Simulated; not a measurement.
**Run report: C$_{2}$H$_{6}$FNO$_{2}$Si, molecular dynamics (part 1 of 2)**

The run: molecular dynamics of C$_{2}$H$_{6}$FNO$_{2}$Si, SMILES CN[Si](O)(F)C=O. Method and program: RKS B3LYP-D4/def2-SVP.

It belongs to a series of runs on one base structure; here: dynamics from the start. Figures and captions count atoms from 1; the log counts them from 0 in places.

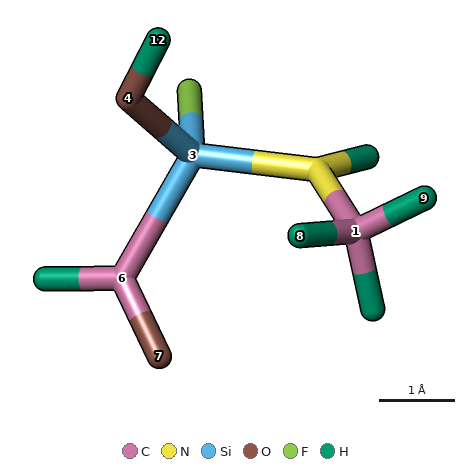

Fig. 1: The starting structure (stick view, seen at a tilt; atoms are numbered from 1 in the order of the input).

**Key numbers**

| quantity | value |
| --- | --- |
| outcome | finished |
| mean temperature over the second half | 402 K |
| trajectory | 100 steps, 100 fs |
| ensemble | nvt_nose_hoover |
| temperature in the input | 700.0 K |
| time step | 1.0 fs |
| potential energy (last step) | −18343.0015 eV |
| mean-field energy (last step) | −18342.5211 eV |
| largest force (length of the vector) (last step) | 3.553 eV/Å |
| hardware | 2 threads of Arm Neoverse N1, 16 GiB of memory available, shared host |
| wall time | 9.3 min (CPU time 18 min) |
| peak memory | 0.3 GiB |

**Notes**

So short a trajectory is not equilibrated. The temperature stays far from the 700 K of the thermostat over the second half: the run isn't equilibrated.

**Input file**
```yaml
crystal:
  periodic: [false, false, false]
  atoms:
    - { symbol: C, position_ang: [0.417644, -1.706529, 0.498149] }
    - { symbol: "N", position_ang: [-0.70443, -0.793452, 0.321749] }
    - { symbol: Si, position_ang: [-0.597491, 0.753473, -0.388549] }
    - { symbol: O, position_ang: [-0.162223, 0.729431, -1.980807] }
    - { symbol: F, position_ang: [-2.062355, 1.433802, -0.187251] }
    - { symbol: C, position_ang: [0.720098, 1.890101, 0.414166] }
    - { symbol: O, position_ang: [1.568428, 1.409385, 1.136869] }
    - { symbol: H, position_ang: [1.176581, -1.516788, -0.276433] }
    - { symbol: H, position_ang: [0.098938, -2.75719, 0.387876] }
    - { symbol: H, position_ang: [0.918533, -1.593206, 1.475617] }
    - { symbol: H, position_ang: [-1.484611, -0.959451, 0.95065] }
    - { symbol: H, position_ang: [-0.589509, 0.076099, -2.549572] }
    - { symbol: H, position_ang: [0.720997, 2.999624, 0.212336] }
basis:
  gaussian: { orbitals: def2-SVP }
hamiltonian:
  xc: b3lyp
  dispersion: d4
md:
  timestep: 1.0
  n_steps: 100
  ensemble: nvt_nose_hoover
  temperature: 700.0
  initial_velocities: maxwell_boltzmann
  seed: 404522
  nose_hoover: { tau: 100.0, chain_length: 1 }
scf:
  lower_state_search: "off"
```

Run as:
```bash
dft run input.yaml --threads 2 --pin off --max-ram 3072MiB --backend cpu --events-out ev --progress --plain --runs-dir out
```

**The program's output**
```
Engine: dft, aarch64-unknown-linux-gnu
Functional definition: B3LYP
  parameter a0 = 0.2
  parameter ax = 0.72
  parameter ac = 0.81
  exchange = (1 - a0 - ax)*slater_x + ax*b88_x + a0*exact_x
  correlation = (1 - ac)*vwn_rpa_c + ac*lyp_c
these checks for a lower state are left out or cut short: stability, starts, cluster_reference, orbital_swaps, neighbouring_geometries, increment
1404 factors; integrals over basis functions are off by at most 3.3e-4 eV
mean field evaluation 1: about -18330.6027 eV, gradient 8.2e1 eV
mean field evaluation 2: about -18311.9239 eV, gradient 1.3e2 eV
mean field evaluation 4: about -18343.1281 eV, gradient 7.5e0 eV
mean field evaluation 8: about -18343.2516 eV, gradient 6.3e-1 eV
mean field evaluation 16: about -18343.2524 eV, gradient 8.8e-5 eV
mean field -18343.25235305 eV, -674.1020904715 hartree, gradient 6.6e-6 eV, S^2 0.000000; 0 other end points of the search recorded, 0 dependent functions left out
the calculation of the forces begins
reference -18343.25259385 eV, -674.1020993209 hartree; 32, 32 occupied and 100, 100 virtual orbitals, 1404 factors
md step     0: t =     0.00 fs  T =   700.0 K  F+E_penalty+E_count = -18343.74251552 eV  E_kin = 0.995302 eV  conserved = -18342.74721353 eV  (17 SCF iters)
these checks for a lower state are left out or cut short: stability, starts, cluster_reference, orbital_swaps, neighbouring_geometries, increment
1404 factors; integrals over basis functions are off by at most 3.3e-4 eV
mean field -18343.08680446 eV, -674.0960066731 hartree, gradient 1.2e-6 eV, S^2 0.000000; 0 other end points of the search recorded, 0 dependent functions left out
the calculation of the forces begins
reference -18343.08704378 eV, -674.0960154678 hartree; 32, 32 occupied and 100, 100 virtual orbitals, 1404 factors
md step     1: t =     1.00 fs  T =   595.1 K  F+E_penalty+E_count = -18343.57747497 eV  E_kin = 0.846212 eV  conserved = -18342.73126640 eV  (23 SCF iters, 5 dispersion substeps)
[... from here on the SCF iterations and repeated set-up lines of each step are left out, up to the last step ...]
md step     2: t =     2.00 fs  T =   464.2 K  F+E_penalty+E_count = -18343.36323553 eV  E_kin = 0.660061 eV  conserved = -18342.70320250 eV  (23 SCF iters, 5 dispersion substeps)
md step     3: t =     3.00 fs  T =   499.6 K  F+E_penalty+E_count = -18343.44089534 eV  E_kin = 0.710425 eV  conserved = -18342.73056512 eV  (23 SCF iters, 5 dispersion substeps)
md step     4: t =     4.00 fs  T =   528.7 K  F+E_penalty+E_count = -18343.48970303 eV  E_kin = 0.751805 eV  conserved = -18342.73810499 eV  (23 SCF iters, 5 dispersion substeps)
md step     5: t =     5.00 fs  T =   437.2 K  F+E_penalty+E_count = -18343.34921099 eV  E_kin = 0.621691 eV  conserved = -18342.72786809 eV  (22 SCF iters, 5 dispersion substeps)
md step     6: t =     6.00 fs  T =   303.7 K  F+E_penalty+E_count = -18343.14957900 eV  E_kin = 0.431864 eV  conserved = -18342.71821002 eV  (23 SCF iters, 5 dispersion substeps)
md step     7: t =     7.00 fs  T =   231.5 K  F+E_penalty+E_count = -18343.04189196 eV  E_kin = 0.329123 eV  conserved = -18342.71341264 eV  (23 SCF iters, 5 dispersion substeps)
md step     8: t =     8.00 fs  T =   268.2 K  F+E_penalty+E_count = -18343.09868889 eV  E_kin = 0.381385 eV  conserved = -18342.71813471 eV  (22 SCF iters, 5 dispersion substeps)
md step     9: t =     9.00 fs  T =   359.9 K  F+E_penalty+E_count = -18343.24319541 eV  E_kin = 0.511730 eV  conserved = -18342.73258558 eV  (22 SCF iters, 5 dispersion substeps)
md step    10: t =    10.00 fs  T =   369.7 K  F+E_penalty+E_count = -18343.26581033 eV  E_kin = 0.525707 eV  conserved = -18342.74161070 eV  (22 SCF iters, 5 dispersion substeps)
md step    11: t =    11.00 fs  T =   266.7 K  F+E_penalty+E_count = -18343.09253023 eV  E_kin = 0.379240 eV  conserved = -18342.71517768 eV  (22 SCF iters, 5 dispersion substeps)
md step    12: t =    12.00 fs  T =   260.4 K  F+E_penalty+E_count = -18343.08270499 eV  E_kin = 0.370259 eV  conserved = -18342.71469498 eV  (21 SCF iters, 5 dispersion substeps)
md step    13: t =    13.00 fs  T =   358.9 K  F+E_penalty+E_count = -18343.24675259 eV  E_kin = 0.510374 eV  conserved = -18342.73910771 eV  (22 SCF iters, 5 dispersion substeps)
md step    14: t =    14.00 fs  T =   365.5 K  F+E_penalty+E_count = -18343.24730819 eV  E_kin = 0.519675 eV  conserved = -18342.73097442 eV  (22 SCF iters, 5 dispersion substeps)
md step    15: t =    15.00 fs  T =   301.8 K  F+E_penalty+E_count = -18343.14386397 eV  E_kin = 0.429169 eV  conserved = -18342.71864461 eV  (22 SCF iters, 5 dispersion substeps)
md step    16: t =    16.00 fs  T =   278.7 K  F+E_penalty+E_count = -18343.10843958 eV  E_kin = 0.396261 eV  conserved = -18342.71670411 eV  (23 SCF iters, 5 dispersion substeps)
md step    17: t =    17.00 fs  T =   324.4 K  F+E_penalty+E_count = -18343.17721482 eV  E_kin = 0.461197 eV  conserved = -18342.72119419 eV  (23 SCF iters, 5 dispersion substeps)
md step    18: t =    18.00 fs  T =   398.0 K  F+E_penalty+E_count = -18343.28662507 eV  E_kin = 0.565949 eV  conserved = -18342.72668670 eV  (23 SCF iters, 5 dispersion substeps)
md step    19: t =    19.00 fs  T =   436.3 K  F+E_penalty+E_count = -18343.34848064 eV  E_kin = 0.620333 eV  conserved = -18342.73517223 eV  (23 SCF iters, 5 dispersion substeps)
md step    20: t =    20.00 fs  T =   382.4 K  F+E_penalty+E_count = -18343.26525737 eV  E_kin = 0.543703 eV  conserved = -18342.72961897 eV  (22 SCF iters, 5 dispersion substeps)
md step    21: t =    21.00 fs  T =   334.9 K  F+E_penalty+E_count = -18343.17420883 eV  E_kin = 0.476160 eV  conserved = -18342.70707112 eV  (23 SCF iters, 5 dispersion substeps)
md step    22: t =    22.00 fs  T =   431.0 K  F+E_penalty+E_count = -18343.33618060 eV  E_kin = 0.612891 eV  conserved = -18342.73338960 eV  (23 SCF iters, 5 dispersion substeps)
md step    23: t =    23.00 fs  T =   492.8 K  F+E_penalty+E_count = -18343.43007473 eV  E_kin = 0.700761 eV  conserved = -18342.74076536 eV  (22 SCF iters, 5 dispersion substeps)
md step    24: t =    24.00 fs  T =   415.5 K  F+E_penalty+E_count = -18343.30209756 eV  E_kin = 0.590817 eV  conserved = -18342.72409964 eV  (23 SCF iters, 5 dispersion substeps)
md step    25: t =    25.00 fs  T =   320.6 K  F+E_penalty+E_count = -18343.15859494 eV  E_kin = 0.455880 eV  conserved = -18342.71668521 eV  (22 SCF iters, 5 dispersion substeps)
md step    26: t =    26.00 fs  T =   295.2 K  F+E_penalty+E_count = -18343.12150382 eV  E_kin = 0.419711 eV  conserved = -18342.71677237 eV  (23 SCF iters, 5 dispersion substeps)
md step    27: t =    27.00 fs  T =   344.7 K  F+E_penalty+E_count = -18343.19449157 eV  E_kin = 0.490073 eV  conserved = -18342.72050044 eV  (23 SCF iters, 5 dispersion substeps)
md step    28: t =    28.00 fs  T =   422.0 K  F+E_penalty+E_count = -18343.31342088 eV  E_kin = 0.600013 eV  conserved = -18342.73086508 eV  (22 SCF iters, 5 dispersion substeps)
md step    29: t =    29.00 fs  T =   427.9 K  F+E_penalty+E_count = -18343.32811697 eV  E_kin = 0.608464 eV  conserved = -18342.73868323 eV  (22 SCF iters, 5 dispersion substeps)
md step    30: t =    30.00 fs  T =   338.5 K  F+E_penalty+E_count = -18343.17615587 eV  E_kin = 0.481232 eV  conserved = -18342.71541563 eV  (22 SCF iters, 5 dispersion substeps)
md step    31: t =    31.00 fs  T =   342.1 K  F+E_penalty+E_count = -18343.17752369 eV  E_kin = 0.486457 eV  conserved = -18342.71290528 eV  (22 SCF iters, 5 dispersion substeps)
md step    32: t =    32.00 fs  T =   450.7 K  F+E_penalty+E_count = -18343.35734974 eV  E_kin = 0.640899 eV  conserved = -18342.73991602 eV  (22 SCF iters, 5 dispersion substeps)
md step    33: t =    33.00 fs  T =   458.0 K  F+E_penalty+E_count = -18343.35957869 eV  E_kin = 0.651236 eV  conserved = -18342.73371902 eV  (21 SCF iters, 3 dispersion substeps)
md step    34: t =    34.00 fs  T =   367.9 K  F+E_penalty+E_count = -18343.21737192 eV  E_kin = 0.523139 eV  conserved = -18342.72138696 eV  (22 SCF iters, 3 dispersion substeps)
md step    35: t =    35.00 fs  T =   296.3 K  F+E_penalty+E_count = -18343.10773104 eV  E_kin = 0.421337 eV  conserved = -18342.71502258 eV  (21 SCF iters, 3 dispersion substeps)
md step    36: t =    36.00 fs  T =   314.0 K  F+E_penalty+E_count = -18343.13207564 eV  E_kin = 0.446467 eV  conserved = -18342.71564157 eV  (21 SCF iters, 3 dispersion substeps)
md step    37: t =    37.00 fs  T =   410.9 K  F+E_penalty+E_count = -18343.27763221 eV  E_kin = 0.584217 eV  conserved = -18342.72517337 eV  (22 SCF iters, 3 dispersion substeps)
md step    38: t =    38.00 fs  T =   482.5 K  F+E_penalty+E_count = -18343.39295906 eV  E_kin = 0.686098 eV  conserved = -18342.74079656 eV  (23 SCF iters, 3 dispersion substeps)
md step    39: t =    39.00 fs  T =   410.2 K  F+E_penalty+E_count = -18343.27861807 eV  E_kin = 0.583184 eV  conserved = -18342.73158676 eV  (23 SCF iters, 3 dispersion substeps)
md step    40: t =    40.00 fs  T =   320.1 K  F+E_penalty+E_count = -18343.11759751 eV  E_kin = 0.455151 eV  conserved = -18342.70045650 eV  (23 SCF iters, 3 dispersion substeps)
md step    41: t =    41.00 fs  T =   415.9 K  F+E_penalty+E_count = -18343.28057837 eV  E_kin = 0.591391 eV  conserved = -18342.72912457 eV  (22 SCF iters, 3 dispersion substeps)
md step    42: t =    42.00 fs  T =   512.9 K  F+E_penalty+E_count = -18343.42838777 eV  E_kin = 0.729283 eV  conserved = -18342.74152649 eV  (23 SCF iters, 3 dispersion substeps)
md step    43: t =    43.00 fs  T =   458.9 K  F+E_penalty+E_count = -18343.33490638 eV  E_kin = 0.652426 eV  conserved = -18342.72754022 eV  (23 SCF iters, 3 dispersion substeps)
md step    44: t =    44.00 fs  T =   357.0 K  F+E_penalty+E_count = -18343.17524508 eV  E_kin = 0.507669 eV  conserved = -18342.71489149 eV  (22 SCF iters, 3 dispersion substeps)
md step    45: t =    45.00 fs  T =   336.9 K  F+E_penalty+E_count = -18343.14224695 eV  E_kin = 0.478966 eV  conserved = -18342.71256221 eV  (23 SCF iters, 3 dispersion substeps)
md step    46: t =    46.00 fs  T =   424.3 K  F+E_penalty+E_count = -18343.27314302 eV  E_kin = 0.603280 eV  conserved = -18342.72135647 eV  (23 SCF iters, 3 dispersion substeps)
md step    47: t =    47.00 fs  T =   524.3 K  F+E_penalty+E_count = -18343.42865319 eV  E_kin = 0.745517 eV  conserved = -18342.73743867 eV  (22 SCF iters, 3 dispersion substeps)
md step    48: t =    48.00 fs  T =   488.4 K  F+E_penalty+E_count = -18343.37817209 eV  E_kin = 0.694376 eV  conserved = -18342.74113594 eV  (22 SCF iters, 3 dispersion substeps)
md step    49: t =    49.00 fs  T =   338.6 K  F+E_penalty+E_count = -18343.12941537 eV  E_kin = 0.481415 eV  conserved = -18342.70785755 eV  (22 SCF iters, 3 dispersion substeps)
md step    50: t =    50.00 fs  T =   327.9 K  F+E_penalty+E_count = -18343.12054803 eV  E_kin = 0.466223 eV  conserved = -18342.71625753 eV  (21 SCF iters, 3 dispersion substeps)
md step    51: t =    51.00 fs  T =   412.9 K  F+E_penalty+E_count = -18343.26284600 eV  E_kin = 0.587079 eV  conserved = -18342.74006263 eV  (21 SCF iters, 3 dispersion substeps)
md step    52: t =    52.00 fs  T =   384.4 K  F+E_penalty+E_count = -18343.20895971 eV  E_kin = 0.546630 eV  conserved = -18342.72921657 eV  (21 SCF iters, 3 dispersion substeps)
md step    53: t =    53.00 fs  T =   286.3 K  F+E_penalty+E_count = -18343.05601747 eV  E_kin = 0.407120 eV  conserved = -18342.71800661 eV  (21 SCF iters, 3 dispersion substeps)
md step    54: t =    54.00 fs  T =   231.1 K  F+E_penalty+E_count = -18342.97142137 eV  E_kin = 0.328534 eV  conserved = -18342.71375377 eV  (21 SCF iters, 3 dispersion substeps)
md step    55: t =    55.00 fs  T =   266.9 K  F+E_penalty+E_count = -18343.02329396 eV  E_kin = 0.379537 eV  conserved = -18342.71636307 eV  (22 SCF iters, 3 dispersion substeps)
md step    56: t =    56.00 fs  T =   361.1 K  F+E_penalty+E_count = -18343.16592391 eV  E_kin = 0.513376 eV  conserved = -18342.72740254 eV  (22 SCF iters, 3 dispersion substeps)
md step    57: t =    57.00 fs  T =   402.5 K  F+E_penalty+E_count = -18343.23406466 eV  E_kin = 0.572244 eV  conserved = -18342.73946046 eV  (23 SCF iters, 3 dispersion substeps)
md step    58: t =    58.00 fs  T =   315.8 K  F+E_penalty+E_count = -18343.09283156 eV  E_kin = 0.449056 eV  conserved = -18342.72408099 eV  (23 SCF iters, 3 dispersion substeps)
md step    59: t =    59.00 fs  T =   269.6 K  F+E_penalty+E_count = -18343.00491948 eV  E_kin = 0.383341 eV  conserved = -18342.70410113 eV  (23 SCF iters, 3 dispersion substeps)
md step    60: t =    60.00 fs  T =   382.3 K  F+E_penalty+E_count = -18343.19586308 eV  E_kin = 0.543586 eV  conserved = -18342.73732489 eV  (24 SCF iters, 3 dispersion substeps)
md step    61: t =    61.00 fs  T =   425.8 K  F+E_penalty+E_count = -18343.25333532 eV  E_kin = 0.605435 eV  conserved = -18342.73613155 eV  (22 SCF iters, 3 dispersion substeps)
md step    62: t =    62.00 fs  T =   345.9 K  F+E_penalty+E_count = -18343.11977796 eV  E_kin = 0.491885 eV  conserved = -18342.71920776 eV  (24 SCF iters, 3 dispersion substeps)
md step    63: t =    63.00 fs  T =   280.6 K  F+E_penalty+E_count = -18343.01867967 eV  E_kin = 0.398947 eV  conserved = -18342.71359628 eV  (24 SCF iters, 3 dispersion substeps)
md step    64: t =    64.00 fs  T =   298.6 K  F+E_penalty+E_count = -18343.04455474 eV  E_kin = 0.424612 eV  conserved = -18342.71621112 eV  (24 SCF iters, 3 dispersion substeps)
md step    65: t =    65.00 fs  T =   380.7 K  F+E_penalty+E_count = -18343.16330025 eV  E_kin = 0.541235 eV  conserved = -18342.72120912 eV  (23 SCF iters, 3 dispersion substeps)
md step    66: t =    66.00 fs  T =   462.8 K  F+E_penalty+E_count = -18343.28776899 eV  E_kin = 0.658068 eV  conserved = -18342.73247006 eV  (23 SCF iters, 3 dispersion substeps)
md step    67: t =    67.00 fs  T =   442.8 K  F+E_penalty+E_count = -18343.25972438 eV  E_kin = 0.629605 eV  conserved = -18342.73682558 eV  (22 SCF iters, 3 dispersion substeps)
md step    68: t =    68.00 fs  T =   350.8 K  F+E_penalty+E_count = -18343.09314967 eV  E_kin = 0.498832 eV  conserved = -18342.70451635 eV  (24 SCF iters, 3 dispersion substeps)
md step    69: t =    69.00 fs  T =   408.8 K  F+E_penalty+E_count = -18343.18866616 eV  E_kin = 0.581247 eV  conserved = -18342.72101261 eV  (23 SCF iters, 3 dispersion substeps)
md step    70: t =    70.00 fs  T =   519.3 K  F+E_penalty+E_count = -18343.36056802 eV  E_kin = 0.738362 eV  conserved = -18342.74000033 eV  (23 SCF iters, 3 dispersion substeps)
md step    71: t =    71.00 fs  T =   495.2 K  F+E_penalty+E_count = -18343.30861782 eV  E_kin = 0.704046 eV  conserved = -18342.72699866 eV  (23 SCF iters, 3 dispersion substeps)
md step    72: t =    72.00 fs  T =   406.7 K  F+E_penalty+E_count = -18343.16868370 eV  E_kin = 0.578216 eV  conserved = -18342.71705166 eV  (22 SCF iters, 3 dispersion substeps)
md step    73: t =    73.00 fs  T =   358.5 K  F+E_penalty+E_count = -18343.09317049 eV  E_kin = 0.509751 eV  conserved = -18342.71357494 eV  (22 SCF iters, 3 dispersion substeps)
md step    74: t =    74.00 fs  T =   394.8 K  F+E_penalty+E_count = -18343.14220539 eV  E_kin = 0.561382 eV  conserved = -18342.71454687 eV  (21 SCF iters, 3 dispersion substeps)
md step    75: t =    75.00 fs  T =   494.6 K  F+E_penalty+E_count = -18343.29200243 eV  E_kin = 0.703250 eV  conserved = -18342.72674178 eV  (21 SCF iters, 3 dispersion substeps)
md step    76: t =    76.00 fs  T =   533.2 K  F+E_penalty+E_count = -18343.35796525 eV  E_kin = 0.758179 eV  conserved = -18342.74274954 eV  (21 SCF iters, 3 dispersion substeps)
md step    77: t =    77.00 fs  T =   417.0 K  F+E_penalty+E_count = -18343.16395895 eV  E_kin = 0.592916 eV  conserved = -18342.71863978 eV  (20 SCF iters, 3 dispersion substeps)
md step    78: t =    78.00 fs  T =   360.7 K  F+E_penalty+E_count = -18343.06392212 eV  E_kin = 0.512832 eV  conserved = -18342.70252345 eV  (21 SCF iters, 3 dispersion substeps)
md step    79: t =    79.00 fs  T =   464.3 K  F+E_penalty+E_count = -18343.24179604 eV  E_kin = 0.660152 eV  conserved = -18342.73720024 eV  (21 SCF iters, 3 dispersion substeps)
md step    80: t =    80.00 fs  T =   483.4 K  F+E_penalty+E_count = -18343.25932725 eV  E_kin = 0.687394 eV  conserved = -18342.73227366 eV  (22 SCF iters, 3 dispersion substeps)
```
